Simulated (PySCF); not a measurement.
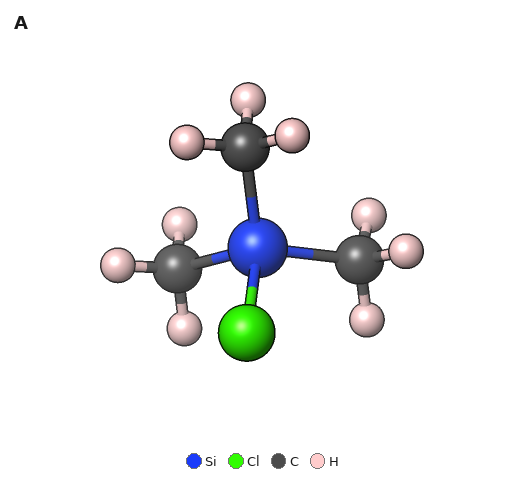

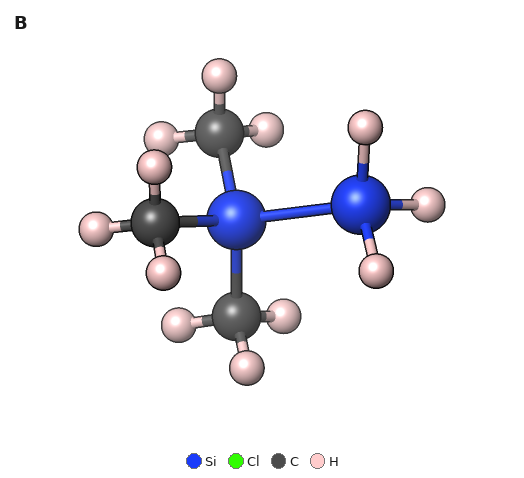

Two related species, optimised with PBE0-D3(BJ)/def2-SVP; properties computed with PySCF 2.14.0. Both: charge 0, singlet.

Question: Identify both.

Answer: A is SiClMe3 (C[Si](C)(C)Cl), B is Si(SiH3)Me3 (C[Si](C)(C)[SiH3]).

Compare them. With CAM-B3LYP/def2-SVPD: dipole moment (D), HOMO–LUMO gap (eV), HOMO energy (Kohn–Sham orbital) (eV), lowest vertical singlet excitation (eV), mean static polarisability (bohr³).

```json
{"quantity": "dipole moment (D)", "A": "2.42", "B": "1.21"}
{"quantity": "HOMO–LUMO gap (eV)", "A": "10.73", "B": "9.85"}
{"quantity": "HOMO energy (Kohn–Sham orbital) (eV)", "A": "−9.76", "B": "−8.82"}
{"quantity": "lowest vertical singlet excitation (eV)", "A": "7.98", "B": "7.14"}
{"quantity": "mean static polarisability (bohr³)", "A": "76.5", "B": "95.9"}
```

Each is one conformer, and no frequency run is at hand to confirm it as a minimum.

Wall times with 14 to 17 atoms in the input: TDDFT CAM-B3LYP/def2-SVPD (2 runs), 76 s to 1.7 min each; PBE0-D3(BJ)/def2-SVP geometry optimisation (2 runs), 90 s to 2.2 min each. They ran on one thread of Intel Xeon at 2.5 GHz. This isn't a like-for-like benchmark. The hosts were shared with other jobs, which can slow a run.
